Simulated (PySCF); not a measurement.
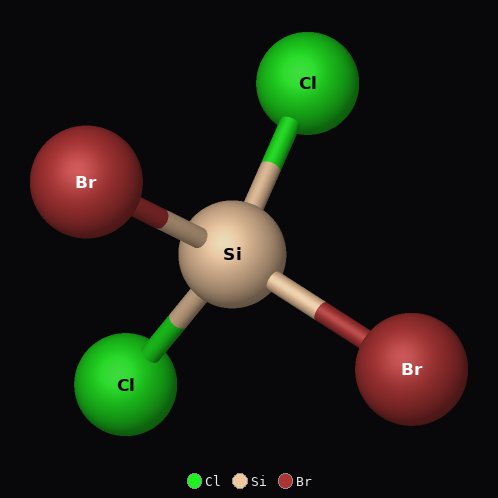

Rendered structure (ball-and-stick style). Every bond is drawn as one stick, whatever its order.

Computed geometry: PBE0-D3(BJ)/def2-SVP optimisation. No frequency run is at hand to confirm it as a minimum.

Count the atoms of each element.

Answer. SiBr₂Cl₂, 5 atoms: 1 silicon, 2 bromine and 2 chlorine.

How many bonds of each kind are drawn?

Answer. 2 Cl–Si, 2 Br–Si.

How many sets of symmetry-equivalent atoms are there?

Answer. 3: 2 Cl, 1 Si, 2 Br.

Give the symmetry (Schoenflies symbol).

Answer. C2v.

Run time: the PBE0-D3(BJ)/def2-SVP geometry optimisation behind this (5 atoms in its input) took 51 s (wall time) on one thread of Arm Neoverse V1, with a peak memory of 0.55 GiB. The host was shared with other jobs, which can slow a run.
